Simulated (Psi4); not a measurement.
# C2H6Si (vinylsilane): a chain of runs

We compute a geometry optimisation (singlet C2H6Si, PBE/def2-SVPD), then a single-point energy (doublet C2H6Si+, UPBE/def2-SVPD), then a geometry optimisation (doublet C2H6Si+, UPBE/def2-SVPD), then a single-point energy (doublet C2H6Si−, UPBE/def2-SVPD), then a structure relaxation (doublet C2H6Si−, UPBE/def2-SVPD) of C2H6Si. 

The calculation is run with Psi4 1.11.

## (1) Starting point

C2H6Si has 9 atoms, charge 0, and is taken as a singlet. As SMILES, `C=C[SiH3]`. The coordinates come from a PBE0-D4/def2-TZVP relaxation. The run starts from this shape.

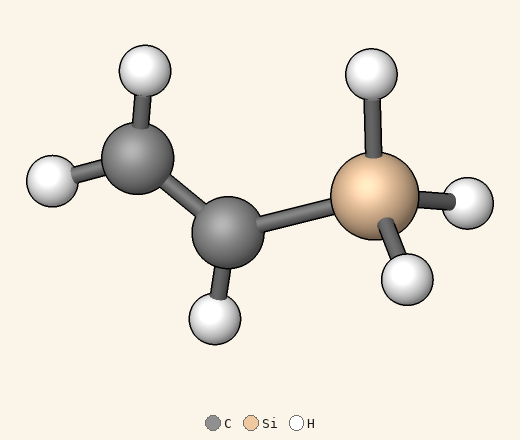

The structure, seen from a chosen angle (carbon grey, silicon light orange, hydrogen white).

## (2) A geometry optimisation at PBE/def2-SVPD (density fitting) (run 1)

File job.dat:

```
memory 1600 mb

molecule mol {
  0 1
  C     -1.34869754     1.64443967    -1.98099990
  C     -0.13473747     1.34642986     0.19955508
  Si     1.05938047    -1.76122475     1.32299726
  H     -1.71152495     0.06236096    -3.23880160
  H     -2.03466812     3.47445045    -2.61065664
  H      0.16894152     3.00844399     1.37496473
  H      3.84710444    -1.68922618     1.68903721
  H      0.42216482    -3.72729581    -0.58071284
  H     -0.10053343    -2.44587252     3.79211341
  units bohr
  symmetry c1
}


energy_value, wavefunction = opt("pbe/def2-SVPD", return_wfn=True)
```

Started as:

```
$ psi4 -i job.dat -o job.out -n 1
```

job.out:

```text
[...]
  Running in c1 symmetry.
[...]
  Nuclear repulsion =   98.321908384891699
[...]
  Multiplicity = 1
[...]
  Nalpha       = 16
  Nbeta        = 16
[...]
    Number of basis functions: 112
[...]
   @DF-RKS iter   1:  -368.53598684051548   -1.71239e-01   6.54041e-03 DIIS/ADIIS
[...]
   @DF-RKS iter   7:  -368.86395121482190   -1.70530e-12   2.96083e-09 DIIS
[...]
  @DF-RKS Final Energy:  -368.86395121482190
   => Energetics <=
    Nuclear Repulsion Energy =             97.0496736352078386
    One-Electron Energy =                -699.3260755229232473
    Two-Electron Energy =                 267.0072632634311844
    DFT Exchange-Correlation Energy =     -33.5948125905376074
    Empirical Dispersion Energy =           0.0000000000000000
    VV10 Nonlocal Energy =                  0.0000000000000000
    Total Energy =                       -368.8639512148218955
[...]
 Multipole Moments:
 ------------------------------------------------------------------------------------
     Multipole            Electronic (a.u.)      Nuclear  (a.u.)        Total (a.u.)
 ------------------------------------------------------------------------------------
 L = 1.  Multiply by 2.5417464519 to convert [e a0] to [Debye]
 Dipole X            :          0.2288159           -0.3348281           -0.1060122
 Dipole Y            :          0.1268324            0.1019856            0.2288181
 Dipole Z            :          0.4766246           -0.5934803           -0.1168557
 Magnitude           :                                                    0.2779416
[...]
  -Total Gradient:
     Atom            X                  Y                   Z
    ------   -----------------  -----------------  -----------------
       1        0.000060147073    -0.000078798602     0.000081166411
       2       -0.000000449527     0.000082384200     0.000029780394
       3       -0.000015737984    -0.000053305461    -0.000046128130
       4       -0.000005710029    -0.000029457916    -0.000019748893
       5       -0.000012896140     0.000037072499    -0.000011475700
       6       -0.000030413324     0.000065862749    -0.000030747086
       7        0.000002516251    -0.000013978398     0.000015298519
       8       -0.000006761576     0.000012065079    -0.000009486107
       9        0.000016369191    -0.000010084478     0.000008891308
[...]
```

The script printed:

```text
Optimizer: Optimization complete!
```

It took 28 s on 1 thread of Intel Xeon 6975P-C (Granite Rapids), shared host; peak memory 0.88 GiB.

The path in brief:

| step | energy from the first frame kept (eV) | largest force (eV/Å) |
| --- | --- | --- |
| 0 | 0.0000 | 0.6540 |
| 1 | -0.0355 | 0.1021 |
| 2 | -0.0357 | 0.0141 |
| 3 | -0.0357 | 0.0066 |

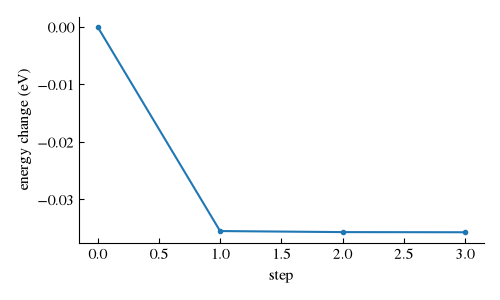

Energy along the run.

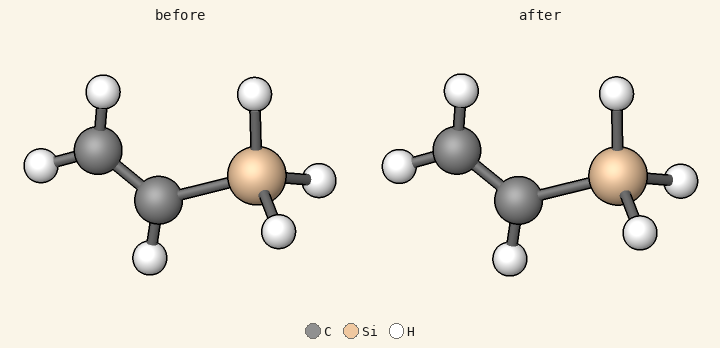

Before and after, at one scale.

After the run. Bond lengths: C1–C2 1.349 Å, C2–Si3 1.880 Å, C1–H4 1.102 Å, C1–H5 1.102 Å, C2–H6 1.105 Å, Si3–H7 1.505 Å, Si3–H8 1.503 Å, Si3–H9 1.505 Å. Some angles: C1–C2–Si3 123.8°, C1–C2–H6 117.8°, Si3–C2–H6 118.4°, C2–C1–H4 121.8°, C2–C1–H5 122.0°, C2–Si3–H7 110.8°, C2–Si3–H8 109.3°, C2–Si3–H9 110.8°, H4–C1–H5 116.1°, H7–Si3–H8 109.3°.

## (3) The doublet cation: a single-point energy at UPBE/def2-SVPD (density fitting) (run 2)

File input.inp:

```
memory 1600 MB

molecule geom {
  1 2
  C
  C 1 R2
  Si 2 R3 1 A3
  H 1 R4 2 A4 3 D4
  H 1 R5 4 A5 2 D5
  H 2 R6 1 A6 5 D6
  H 3 R7 2 A7 6 D7
  H 3 R8 7 A8 2 D8
  H 3 R9 8 A9 7 D9

  R2 = 1.348537
  R3 = 1.880324
  A3 = 123.79374
  R4 = 1.101933
  A4 = 121.82984
  D4 = 0.00329
  R5 = 1.101843
  A5 = 116.13592
  D5 = -179.99906
  R6 = 1.10531
  A6 = 117.84528
  D6 = 0.00088
  R7 = 1.505229
  A7 = 110.79687
  D7 = -59.56016
  R8 = 1.503369
  A8 = 109.26912
  D8 = 120.47124
  R9 = 1.505224
  A9 = 109.27197
  D9 = -117.22016
  symmetry c1
}

set {
  basis     def2-SVPD
  reference uks
}

energy("pbe")
```

Started as:

```
$ psi4 -i input.inp -o input.out -n 1
```

input.out:

```text
[...]
  Running in c1 symmetry.
[...]
  Nuclear repulsion =   97.049671424715683
[...]
  Multiplicity = 2
[...]
  Nalpha       = 16
  Nbeta        = 15
[...]
    Number of basis functions: 112
[...]
   @DF-UKS iter   1:  -368.20700306933230    1.04706e-01   5.94926e-03 ADIIS/DIIS
[...]
   @DF-UKS iter  10:  -368.49670824332890   -5.06637e-08   4.48707e-07 DIIS
[...]
   @S^2 Observed:                7.531586392E-01
[...]
    Orbital Energies [Eh]
    ---------------------
    Alpha Occupied:
       1A    -65.630546     2A    -10.193535     3A    -10.179061
       4A     -5.281654     5A     -3.696955     6A     -3.696250
       7A     -3.694608     8A     -0.962842     9A     -0.771171
      10A     -0.702097    11A     -0.655757    12A     -0.607542
      13A     -0.555942    14A     -0.523285    15A     -0.517282
      16A     -0.506920
    Alpha Virtual:
      17A     -0.320636    18A     -0.194351    19A     -0.182894
      20A     -0.169090    21A     -0.155833    22A     -0.144117
      23A     -0.132176    24A     -0.098429    25A     -0.075116
[...]
  @DF-UKS Final Energy:  -368.49670824332890
   => Energetics <=
    Nuclear Repulsion Energy =             97.0496714247156831
    One-Electron Energy =                -691.6604090570186827
    Two-Electron Energy =                 259.4227528842270658
    DFT Exchange-Correlation Energy =     -33.3087234952529769
    Empirical Dispersion Energy =           0.0000000000000000
    VV10 Nonlocal Energy =                  0.0000000000000000
    Total Energy =                       -368.4967082433288965
[...]
 Multipole Moments:
 ------------------------------------------------------------------------------------
     Multipole            Electronic (a.u.)      Nuclear  (a.u.)        Total (a.u.)
 ------------------------------------------------------------------------------------
 L = 1.  Multiply by 2.5417464519 to convert [e a0] to [Debye]
 Dipole X            :          0.0001106            0.0000460            0.0001567
 Dipole Y            :          0.5070024            0.0154716            0.5224741
 Dipole Z            :          0.2648833           -0.6888347           -0.4239514
 Magnitude           :                                                    0.6728402
[...]
```

Wall time 11 s (1 thread of Intel Xeon 6975P-C (Granite Rapids), shared host); peak memory 0.83 GiB.

## (4) The doublet cation: a structure relaxation at UPBE/def2-SVPD (density fitting) (run 3)

File input.inp:

```
memory 1600 MB

molecule {
  1 2
  C     -1.37367405     1.67726989    -2.01443293
  C     -0.13975847     1.35596542     0.19200940
  Si     1.07227407    -1.78073239     1.34006149
  H     -1.75269641     0.08572176    -3.30265167
  H     -2.06085783     3.54254862    -2.63410814
  H      0.17313671     3.03892149     1.38890713
  H      3.89028847    -1.69756932     1.71806718
  H      0.44137199    -3.78677116    -0.57012092
  H     -0.10048052    -2.46292163     3.84010679
  units bohr
  symmetry c1
}

set {
  basis        def2-SVPD
  reference    uks
  geom_maxiter 50
}

result = opt("pbe")
print_variables()
```

Started as:

```
$ psi4 -i input.inp -o input.out -n 1
```

input.out:

```text
[...]
  Running in c1 symmetry.
[...]
  Nuclear repulsion =   97.049663623025339
[...]
  Multiplicity = 2
[...]
  Nalpha       = 16
  Nbeta        = 15
[...]
    Number of basis functions: 112
[...]
   @DF-UKS iter   1:  -368.20700366926019    1.04705e-01   5.94926e-03 ADIIS/DIIS
[...]
   @DF-UKS iter   9:  -368.50296826119904   -1.81899e-12   2.93740e-09 DIIS
[...]
   @S^2 Observed:                7.531999054E-01
[...]
  @DF-UKS Final Energy:  -368.50296826119904
   => Energetics <=
    Nuclear Repulsion Energy =             95.7293706013034438
    One-Electron Energy =                -689.1265091599553898
    Two-Electron Energy =                 258.1629818760945341
    DFT Exchange-Correlation Energy =     -33.2688115786416603
    Empirical Dispersion Energy =           0.0000000000000000
    VV10 Nonlocal Energy =                  0.0000000000000000
    Total Energy =                       -368.5029682611990438
[...]
 Multipole Moments:
 ------------------------------------------------------------------------------------
     Multipole            Electronic (a.u.)      Nuclear  (a.u.)        Total (a.u.)
 ------------------------------------------------------------------------------------
 L = 1.  Multiply by 2.5417464519 to convert [e a0] to [Debye]
 Dipole X            :          0.0126636           -0.2971900           -0.2845264
 Dipole Y            :          0.0404777            0.4921385            0.5326162
 Dipole Z            :          0.0385461           -0.3792865           -0.3407403
 Magnitude           :                                                    0.6933537
[...]
  -Total Gradient:
     Atom            X                  Y                   Z
    ------   -----------------  -----------------  -----------------
       1        0.000034119964    -0.000015972467     0.000051928239
       2       -0.000027218430     0.000028492544    -0.000098812900
       3       -0.000076249769    -0.000070204018     0.000104339839
       4        0.000043504752     0.000013526192    -0.000029696412
       5       -0.000054078890    -0.000005343156     0.000028326078
       6        0.000049266257     0.000008179988    -0.000011573187
       7        0.000013645334     0.000027166544     0.000015356190
       8       -0.000016292968     0.000030685423    -0.000030654471
       9        0.000044035505    -0.000012467787    -0.000007643454
[...]
```

On the terminal:

```text
Optimizer: Optimization complete!
```

Run time: 83 s. Hardware: 1 thread of Intel Xeon 6975P-C (Granite Rapids), shared host; peak memory 0.89 GiB.

The path in brief:

| step | energy from the first frame kept (eV) | largest force (eV/Å) |
| --- | --- | --- |
| 0 | 0.0000 | 3.2904 |
| 1 | -0.1485 | 0.4343 |
| 2 | -0.1675 | 0.1262 |
| 3 | -0.1697 | 0.1072 |
| 4 | -0.1702 | 0.0391 |
| 5 | -0.1703 | 0.0114 |
| 6 | -0.1703 | 0.0076 |

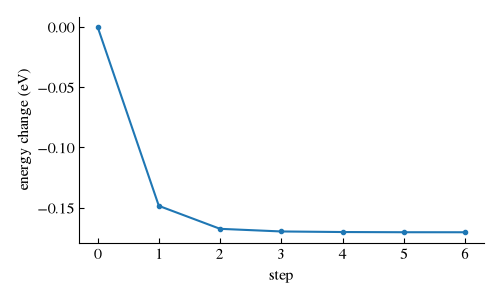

Energy along the run.

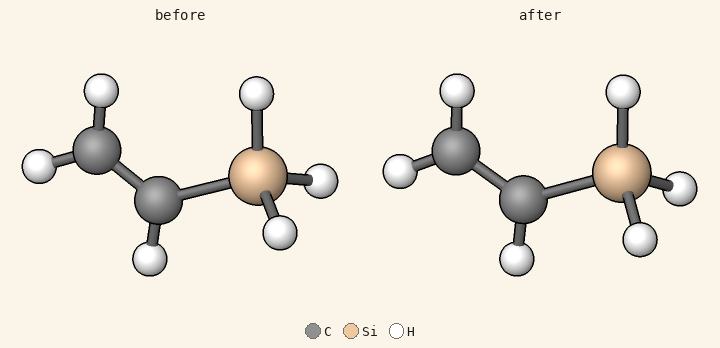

Before and after, at one scale.

After the run. Bond lengths: C1–C2 1.412 Å, C2–Si3 1.878 Å, C1–H4 1.103 Å, C1–H5 1.103 Å, C2–H6 1.107 Å, Si3–H7 1.525 Å, Si3–H8 1.489 Å, Si3–H9 1.526 Å. Some angles: C1–C2–Si3 126.1°, C1–C2–H6 116.3°, Si3–C2–H6 117.6°, C2–C1–H4 121.3°, C2–C1–H5 121.4°, C2–Si3–H7 104.3°, C2–Si3–H8 112.5°, C2–Si3–H9 104.3°, H4–C1–H5 117.3°, H7–Si3–H8 115.9°.

## (5) The doublet anion: a single-point energy at UPBE/def2-SVPD (density fitting) (run 4)

File calc.inp:

```
memory 1600 mb

molecule system {
  -1 2
  C
  C 1 1.348537
  Si 2 1.880324 1 123.79374
  H 1 1.101933 2 121.82984 3 0.00329
  H 1 1.101843 4 116.13592 2 -179.99906
  H 2 1.10531 1 117.84528 5 0.00088
  H 3 1.505229 2 110.79687 6 -59.56016
  H 3 1.503369 7 109.26912 2 120.47124
  H 3 1.505224 8 109.27197 7 -117.22016
  symmetry c1
}

set {
  basis     def2-SVPD
  reference uks
}

e, wfn = energy('pbe', return_wfn=True)
```

Started as:

```
$ psi4 -n 1 calc.inp calc.out
```

calc.out:

```text
[...]
  Running in c1 symmetry.
[...]
  Nuclear repulsion =   97.049671424715683
[...]
  Multiplicity = 2
[...]
  Nalpha       = 17
  Nbeta        = 16
[...]
    Number of basis functions: 112
[...]
   @DF-UKS iter   1:  -368.14390986745531    1.67799e-01   9.17656e-03 DIIS/ADIIS
[...]
   @DF-UKS iter  21:  -368.81598968858134   -9.87043e-08   4.11733e-07 DIIS
[...]
   @S^2 Observed:                7.518314411E-01
[...]
    Orbital Energies [Eh]
    ---------------------
    Alpha Occupied:
       1A    -65.216939     2A     -9.679825     3A     -9.678856
       4A     -4.865890     5A     -3.281283     6A     -3.280430
       7A     -3.279212     8A     -0.469488     9A     -0.323285
      10A     -0.272074    11A     -0.199317    12A     -0.151555
      13A     -0.130236    14A     -0.123475    15A     -0.078355
      16A     -0.044586    17A      0.137220
    Alpha Virtual:
      18A      0.140950    19A      0.160125    20A      0.172361
      21A      0.188056    22A      0.189939    23A      0.199323
      24A      0.234178    25A      0.257165    26A      0.259907
[...]
  @DF-UKS Final Energy:  -368.81598968858134
   => Energetics <=
    Nuclear Repulsion Energy =             97.0496714247156831
    One-Electron Energy =                -705.7442813607410699
    Two-Electron Energy =                 273.6904307662350675
    DFT Exchange-Correlation Energy =     -33.8118105187910700
    Empirical Dispersion Energy =           0.0000000000000000
    VV10 Nonlocal Energy =                  0.0000000000000000
    Total Energy =                       -368.8159896885813396
[...]
 Multipole Moments:
 ------------------------------------------------------------------------------------
     Multipole            Electronic (a.u.)      Nuclear  (a.u.)        Total (a.u.)
 ------------------------------------------------------------------------------------
 L = 1.  Multiply by 2.5417464519 to convert [e a0] to [Debye]
 Dipole X            :         -0.1787709            0.0000460           -0.1787249
 Dipole Y            :          0.0273602            0.0154716            0.0428318
 Dipole Z            :          0.7635986           -0.6888347            0.0747639
 Magnitude           :                                                    0.1984107
[...]
```

It took 19 s on 1 thread of Intel Xeon 6975P-C (Granite Rapids), shared host; peak memory 0.83 GiB.

## (6) The doublet anion: a structure relaxation at UPBE/def2-SVPD (density fitting) (run 5)

File calc.dat:

```
memory 1600 mb

molecule geom {
  -1 2
  C
  C 1 1.348537
  Si 2 1.880324 1 123.79374
  H 1 1.101933 2 121.82984 3 0.00329
  H 1 1.101843 4 116.13592 2 -179.99906
  H 2 1.10531 1 117.84528 5 0.00088
  H 3 1.505229 2 110.79687 6 -59.56016
  H 3 1.503369 7 109.26912 2 120.47124
  H 3 1.505224 8 109.27197 7 -117.22016
  symmetry c1
}

set globals {
  basis def2-SVPD
  reference uks
  geom_maxiter 50
}

result, w = optimize('pbe', return_wfn=True)
```

Started as:

```
$ psi4 calc.dat calc.out -n 1
```

calc.out:

```text
[...]
  Running in c1 symmetry.
[...]
  Nuclear repulsion =   97.049671424715683
[...]
  Multiplicity = 2
[...]
  Nalpha       = 17
  Nbeta        = 16
[...]
    Number of basis functions: 112
[...]
   @DF-UKS iter   1:  -368.14390986745531    1.67799e-01   9.17656e-03 DIIS/ADIIS
[...]
   @DF-UKS iter   9:  -368.83496331671648   -1.36424e-12   9.31898e-09 DIIS
[...]
   @S^2 Observed:                7.524898660E-01
[...]
  @DF-UKS Final Energy:  -368.83496331671648
   => Energetics <=
    Nuclear Repulsion Energy =             96.1648277798370970
    One-Electron Energy =                -704.2548934777807972
    Two-Electron Energy =                 273.0436915836824596
    DFT Exchange-Correlation Energy =     -33.7885892024552277
    Empirical Dispersion Energy =           0.0000000000000000
    VV10 Nonlocal Energy =                  0.0000000000000000
    Total Energy =                       -368.8349633167164825
[...]
 Multipole Moments:
 ------------------------------------------------------------------------------------
     Multipole            Electronic (a.u.)      Nuclear  (a.u.)        Total (a.u.)
 ------------------------------------------------------------------------------------
 L = 1.  Multiply by 2.5417464519 to convert [e a0] to [Debye]
 Dipole X            :          0.0010356           -0.0101224           -0.0090868
 Dipole Y            :          0.3078168           -0.2664064            0.0414103
 Dipole Z            :          0.7384700           -0.4900477            0.2484223
 Magnitude           :                                                    0.2520140
[...]
  -Total Gradient:
     Atom            X                  Y                   Z
    ------   -----------------  -----------------  -----------------
       1        0.000093038257    -0.000019433980    -0.000009852343
       2       -0.000057163835     0.000018862422     0.000049847005
       3       -0.000007798387     0.000017798670    -0.000025787258
       4       -0.000019223520     0.000009086284     0.000003221761
       5       -0.000042381415     0.000004208646     0.000002950001
       6        0.000020405673    -0.000006203083    -0.000013506033
       7       -0.000011316349     0.000001365336     0.000015820995
       8        0.000007451413    -0.000002427335    -0.000021280426
       9        0.000017245230     0.000002244211     0.000014438231
[...]
```

Standard output:

```text
Optimizer: Optimization complete!
```

Wall time 3.5 min (1 thread of Intel Xeon 6975P-C (Granite Rapids), shared host); peak memory 0.88 GiB.

The path in brief:

| step | energy from the first frame kept (eV) | largest force (eV/Å) |
| --- | --- | --- |
| 0 | 0.0000 | 3.4965 |
| 1 | -0.3005 | 1.3852 |
| 2 | -0.3686 | 0.2918 |
| 3 | -0.4115 | 0.3483 |
| 4 | -0.4867 | 0.7182 |
| 5 | -0.2500 | 3.1115 |
| 6 | -0.4721 | 0.7248 |
| 7 | -0.5098 | 0.2095 |
| 8 | -0.5134 | 0.0932 |
| 9 | -0.5149 | 0.0431 |
| 10 | -0.5155 | 0.0360 |
| 11 | -0.5159 | 0.0198 |
| 12 | -0.5161 | 0.0121 |
| 13 | -0.5162 | 0.0106 |
| 14 | -0.5163 | 0.0075 |
| 15 | -0.5163 | 0.0058 |
| 16 | -0.5163 | 0.0049 |

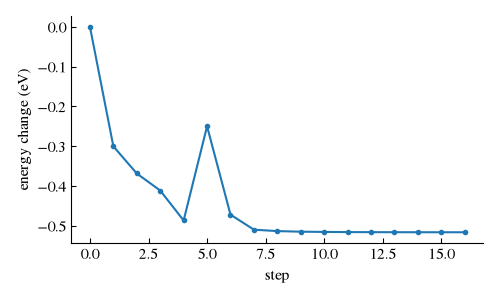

Energy along the run.

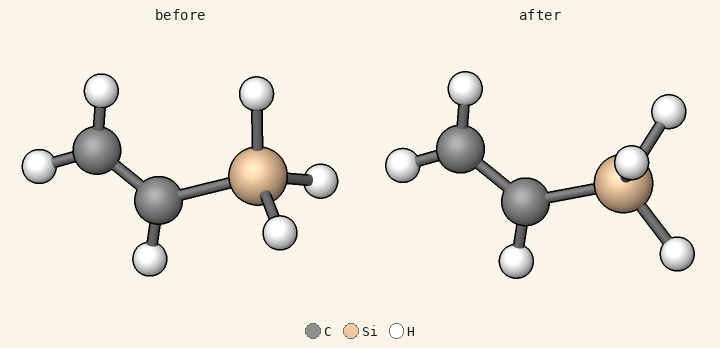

Before and after, at one scale.

After the run. Bond lengths: C1–C2 1.423 Å, C2–Si3 1.817 Å, C1–H4 1.103 Å, C1–H5 1.103 Å, C2–H6 1.106 Å, Si3–H7 1.554 Å, Si3–H8 1.550 Å, Si3–H9 1.521 Å. Some angles: C1–C2–Si3 126.9°, C1–C2–H6 117.9°, Si3–C2–H6 115.2°, C2–C1–H4 122.1°, C2–C1–H5 121.9°, C2–Si3–H7 118.2°, C2–Si3–H8 117.1°, C2–Si3–H9 111.3°, H4–C1–H5 116.0°, H7–Si3–H8 97.7°.

## (7) Summary of results

| quantity | value |
| --- | --- |
| run 1, PBE/def2-SVPD: total energy at the end | -368.86395 Eh |
| run 1, PBE/def2-SVPD: dipole moment | 0.71 D |
| run 1, PBE/def2-SVPD: HOMO energy | -6.84 eV |
| run 1, PBE/def2-SVPD: LUMO energy | -1.59 eV |
| run 1, PBE/def2-SVPD: HOMO–LUMO gap | 5.26 eV |
| doublet cation, run 2: total energy | -368.49671 Eh |
| doublet cation, run 2: HOMO energy (highest over α and β) | -13.72 eV |
| doublet cation, run 2: LUMO energy (lowest over α and β) | -13.08 eV |
| doublet cation, run 2: ⟨S²⟩ | 0.753 |
| doublet cation, run 3: total energy at the end | -368.50297 Eh |
| doublet cation, run 3: HOMO energy (highest over α and β) | -13.72 eV |
| doublet cation, run 3: LUMO energy (lowest over α and β) | -12.69 eV |
| doublet cation, run 3: ⟨S²⟩ | 0.753 |
| doublet anion, run 4: total energy | -368.81599 Eh |
| doublet anion, run 4: HOMO energy (highest over α and β) | 3.73 eV |
| doublet anion, run 4: LUMO energy (lowest over α and β) | 3.84 eV |
| doublet anion, run 4: ⟨S²⟩ | 0.752 |
| doublet anion, run 5: total energy at the end | -368.83496 Eh |
| doublet anion, run 5: HOMO energy (highest over α and β) | 3.16 eV |
| doublet anion, run 5: LUMO energy (lowest over α and β) | 4.00 eV |
| doublet anion, run 5: ⟨S²⟩ | 0.752 |
| adiabatic electron affinity (to the doublet anion, no zero-point term) | -0.789 eV |
| adiabatic ionisation energy (to the doublet cation, no zero-point term) | 9.823 eV |

What this shows: The adiabatic electron affinity (to the doublet anion, no zero-point term) is −0.79 eV (−76.1 kJ/mol). A negative value puts this state of the anion above the relaxed parent: the electron is not bound at this level, and such a value depends on the basis. The adiabatic ionisation energy (to the doublet cation, no zero-point term) is 9.82 eV (227 kcal/mol). The optimisation (run 1, PBE/def2-SVPD) took 4 steps and changed the energy by -0.036 eV. The optimisation (doublet cation, run 3) took 7 steps and changed the energy by -0.170 eV. The HOMO (doublet anion, run 4) lies at positive energy, 3.73 eV, as semi-local functionals often give for anions; only total energies tell whether the electron is bound.
